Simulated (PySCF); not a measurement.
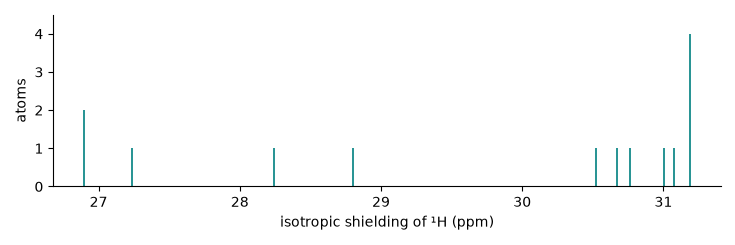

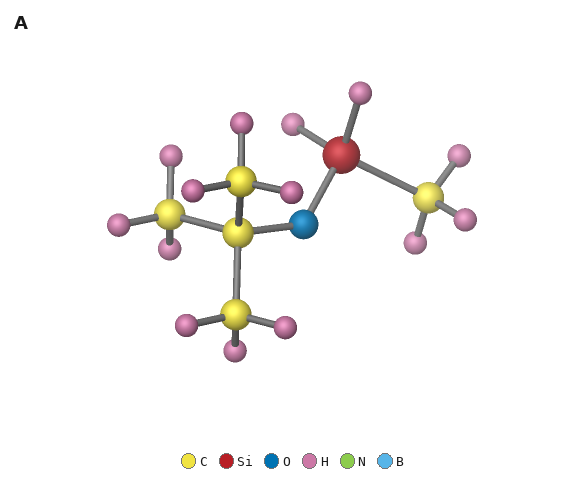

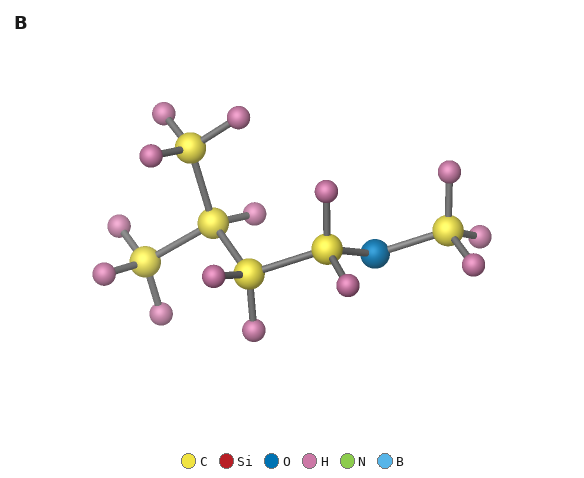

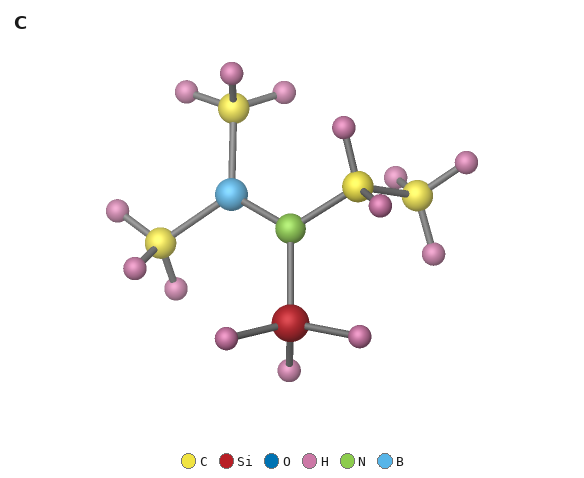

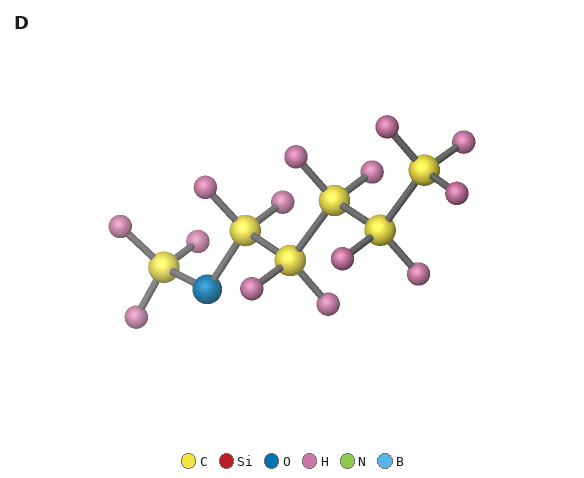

The sticks are computed shieldings of one of the molecules, for one fixed geometry (GFN2-xTB) with near-equal lines merged to their mean. Low shielding means a high chemical shift. Method: GIAO PBE0/pcSseg-1 NMR shielding, non-relativistic, gas phase (PySCF 2.14.0).

Match the spectrum to a structure.

Answer. C, `CCN([SiH3])B(C)C`. Its 14 H atoms give lines at 26.89 (2 atoms), 27.23, 28.24, 28.80, 30.52, 30.67, 30.76, 31.00, 31.07, 31.19 (4 atoms) ppm.

The geometry is semi-empirical. Around B, Si such bond lengths and angles can be off by a tenth of an ångström or more and by several degrees, and values that hang on the shape move with them.

Time and hardware: 4 timed runs behind this (PBE0/pcSseg-1 NMR shielding; inputs of 21 atoms) needed 27 to 33 s of wall time each, on one thread (processor not recorded).
